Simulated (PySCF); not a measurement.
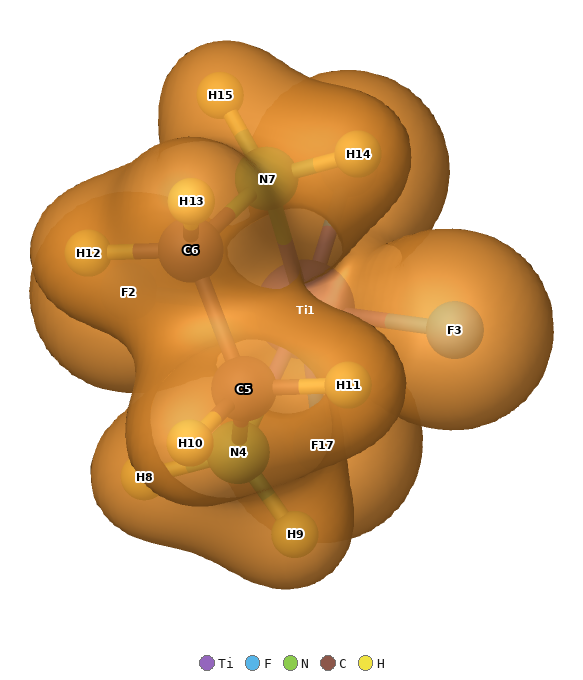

The picture shows: C2H8F4N2Ti (SMILES [F][Ti]1([F])([F])([F])<-[NH2]CC[NH2]->1). Isosurface of the total electron density at 0.2 e/Å³ (orange), seen at an oblique angle.

Geometry: PBE0-D3(BJ)/def2-SVP.

These are results of CAM-B3LYP/def2-SVPD, SCF density, gas phase (PySCF 2.14.0), not measurements.

```json
{"atom": "Ti", "x (Å)": "-1.2060", "y (Å)": "-1.2239", "z (Å)": "0.0376"}
{"atom": "F", "x (Å)": "-0.8683", "y (Å)": "-0.8835", "z (Å)": "1.7775"}
{"atom": "F", "x (Å)": "-0.9150", "y (Å)": "-0.9225", "z (Å)": "-1.7178"}
{"atom": "N", "x (Å)": "1.0569", "y (Å)": "-0.9247", "z (Å)": "0.0125"}
{"atom": "C", "x (Å)": "1.3768", "y (Å)": "0.4439", "z (Å)": "-0.3779"}
{"atom": "C", "x (Å)": "0.4309", "y (Å)": "1.3970", "z (Å)": "0.3316"}
{"atom": "N", "x (Å)": "-0.9434", "y (Å)": "1.0424", "z (Å)": "-0.0038"}
{"atom": "H", "x (Å)": "1.3546", "y (Å)": "-1.1328", "z (Å)": "0.9651"}
{"atom": "H", "x (Å)": "1.4724", "y (Å)": "-1.6095", "z (Å)": "-0.6162"}
{"atom": "H", "x (Å)": "2.4240", "y (Å)": "0.7206", "z (Å)": "-0.1650"}
{"atom": "H", "x (Å)": "1.2249", "y (Å)": "0.5172", "z (Å)": "-1.4656"}
{"atom": "H", "x (Å)": "0.5421", "y (Å)": "1.2839", "z (Å)": "1.4208"}
{"atom": "H", "x (Å)": "0.6825", "y (Å)": "2.4407", "z (Å)": "0.0748"}
{"atom": "H", "x (Å)": "-1.1880", "y (Å)": "1.3085", "z (Å)": "-0.9571"}
{"atom": "H", "x (Å)": "-1.6160", "y (Å)": "1.4619", "z (Å)": "0.6351"}
{"atom": "F", "x (Å)": "-2.9407", "y (Å)": "-0.9665", "z (Å)": "0.0548"}
{"atom": "F", "x (Å)": "-0.9162", "y (Å)": "-2.9532", "z (Å)": "0.0539"}
```

> What does this surface tell about the bonding?

At this value the surface is in one piece. It bridges the sampled C–N (1.46 Å), C–C (1.52 Å), Ti–F (1.75 Å) and Ti–N (2.28 Å) contacts, where the density stays above the isovalue. On the grid the lowest density along these lines, outside the cores, is 1.8 e/Å³ (C–N, 1.46 Å), 1.7 e/Å³ (C–C, 1.52 Å), 1.1 e/Å³ (Ti–F, 1.75 Å) and 0.37 e/Å³ (Ti–N, 2.28 Å).

Run time: the TDDFT CAM-B3LYP/def2-SVPD run behind this (17 atoms in its input) took 2.4 min of wall time on 2 threads of AMD EPYC 7R43, with a peak memory of 1.7 GiB. The host was shared, so the time is rough.
